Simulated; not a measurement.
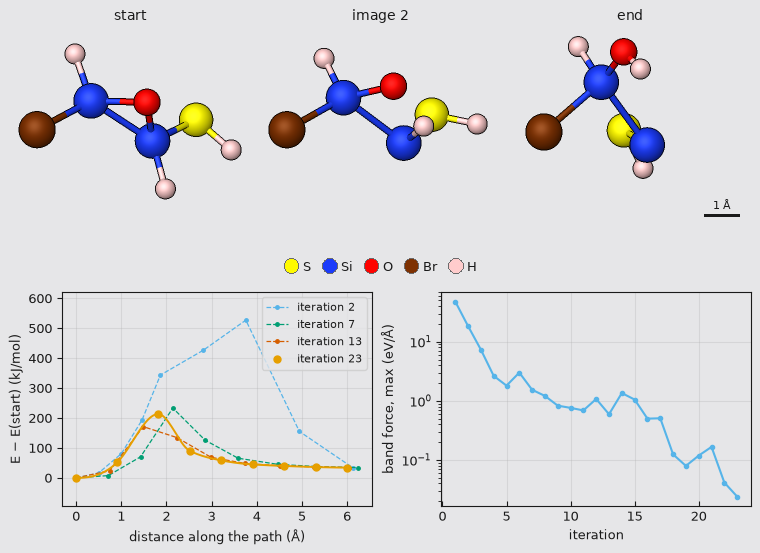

A nudged-elastic-band calculation for Si₂H₃SOBr. Images are numbered from 0 (start) to 8 (end). The plot follows the band through its iterations. A ball-and-stick model, seen at a tilt.

These are results of RKS B3LYP-D4/def2-SVP, not measurements. Run with 7 movable images; climbing image; force threshold 0.03 eV/Å; iteration limit 60; starting path through a guess of the saddle point.

Question: Did the band converge, and can the barrier be trusted?

Answer: The result is final at these settings. The band converged in 23 iterations. The largest component of the band force went from 48 to 0.024 eV/Å. The climbing image converged on the top of the path. Its vibrational analysis gives one imaginary mode (1376i cm⁻¹), as a transition state must have. The first iteration put the highest image at 1659.6 kJ/mol. The energy climbs by 213.4 kJ/mol to image 2 and then falls by 178.8 kJ/mol, so the end point sits at +34.6 kJ/mol.

Wall times: B3LYP-D4/def2-SVP vibrational analysis, 87 s; B3LYP-D4/def2-SVP path search (8 atoms), 7.3 min. They ran on 2 threads of Intel Xeon Platinum 8488C (Sapphire Rapids). The times give a sense of scale, and aren't a controlled comparison. The hosts were shared, so the times are rough. The program was a development build.
